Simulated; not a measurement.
# Band gap in an electric field: 1T-CaCl₂ six layers, AA

Runs of 1T-CaCl₂ six layers, AA, by PBE; each point is a run of its own.

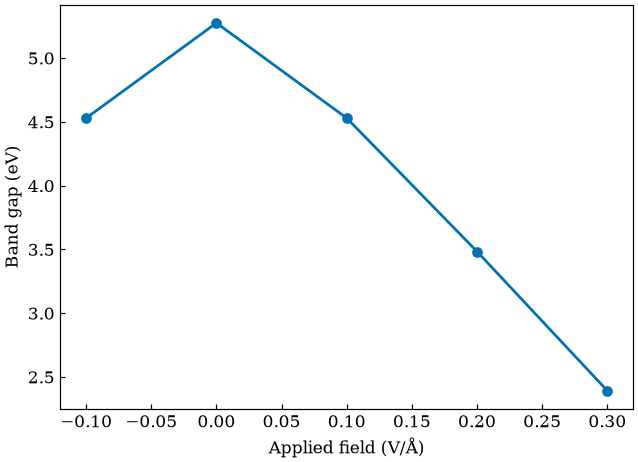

Without a field the gap is 5.27 eV; at 0.3 V/Å it is 2.39 eV.

Values given without a source come from calculations.

Measured cost of this study's runs, whether or not they are used above (PBE-D3(BJ), CaCl2, 18 atoms, k-mesh 12×12×1, cutoff 420 eV), all on 4 threads of Arm Neoverse V1, shared host:

| run | runs | wall time |
| --- | --- | --- |
| SCF, bands and DOS | 1 | 2 min |
| SCF and bands | 4 | 2.1 to 2.3 min each |
